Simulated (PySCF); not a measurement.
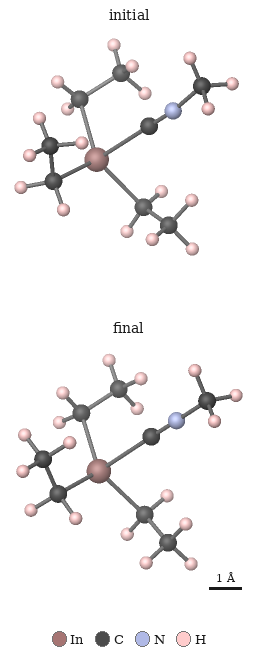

The structure of C8H18InN before (top) and after (bottom) a relaxation, at one scale.

Style: ball-and-stick. Shown from a free direction.

The start comes from GFN2-xTB. Its atoms were then displaced at random by about 0.03 Å.

These are results of PySCF 2.14.0, density-fitted response routines, PBE0-D3(BJ)/def2-SVP geometry optimisation, gas phase, not measurements. 

Question: Describe what moved and what it gained.

Answer: Over 14 geometry steps the energy falls by 1.504 eV. An H atom moves most after the best rigid fit: 0.58 Å. Largest moves by element: H 0.58 Å, C 0.26 Å, In 0.22 Å, N 0.17 Å. Among the contacts that change: C–In 2.350 → 2.199 Å, C–H 1.189 → 1.104 Å, C–H 1.019 → 1.103 Å, C–In 2.276 → 2.200 Å. Bond angles that change, for instance: N–C–H 100.5° → 109.8°, H–C–H 115.1° → 106.6°, C–N–C 171.4° → 179.6°.

Run time: a run of the PBE0-D3(BJ)/def2-SVP geometry optimisation behind this (28 atoms in its input) took 6.2 min of wall time on 2 threads of Intel Xeon Platinum 8488C, with a peak memory of 1.4 GiB. The host was shared with other jobs.
